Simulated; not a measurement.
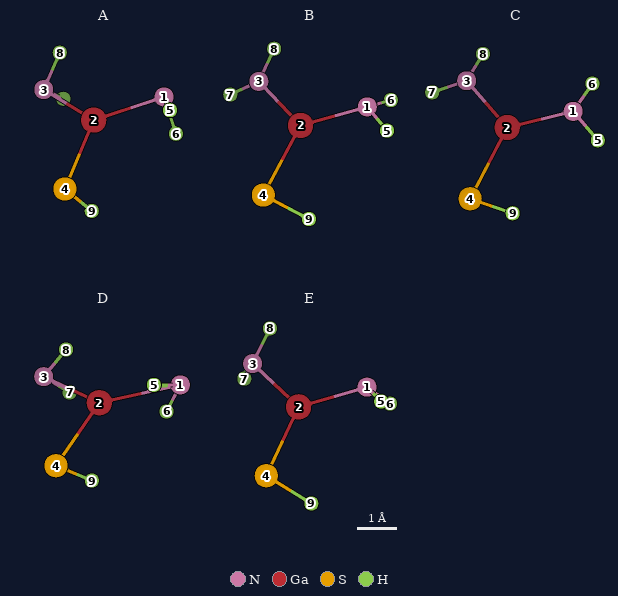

5 geometries from one relaxation of GaN₂H₅S (coarse preliminary run), in shuffled order. Style: ball-and-stick. Shown at a tilt.

The start comes from a force field.

The calculation used an electronic-structure code, RKS PBE-D4/def2-SVP. Set-up: force threshold 0.03 eV/Å; at most 200 steps.

**Put them in the order of the run, from the start to the converged end.**

D, A, E, B, C. They are steps 0, 3, 7, 10, 19, at +5.751 eV, +1.554 eV, +0.371 eV, +0.041 eV relative to the last. The largest move after the best rigid fit is that of H7, 1.39 Å. By element the largest moves are H 1.39 Å, N 0.64 Å, S 0.61 Å, Ga 0.32 Å. Among the contacts that change: N1–Ga2 2.166 → 1.836 Å, N3–H7 1.088 → 1.022 Å, Ga2–N3 1.883 → 1.833 Å, N1–H5 1.069 → 1.022 Å. Bond angles that change, for instance: Ga2–N1–H5 49.8° → 119.0°, Ga2–N1–H6 62.1° → 119.3°, Ga2–N3–H8 64.3° → 120.0°. Among other motions, torsion angles change about Ga2–S4 by about 70°. Over 17 accepted moves (19 points after the start) the energy falls by 5.751 eV. Largest force component: 2.9 eV/Å at the start, 0.025 eV/Å at the end. The line search rejected the trial steps at points 13, 15 of the run, counted from 0. The forces were under the threshold at step 16 (counted from 0), but the run went on from there.

A run of the calculation behind this (9 atoms in its input) took 22 s of wall time on 4 threads of Arm Neoverse V2. Launch command: `dft run in.yaml --threads 4 --pin off --events-out ev --progress --plain --max-ram 10444MiB`. The host was shared, so the time is rough. The program was a development build.
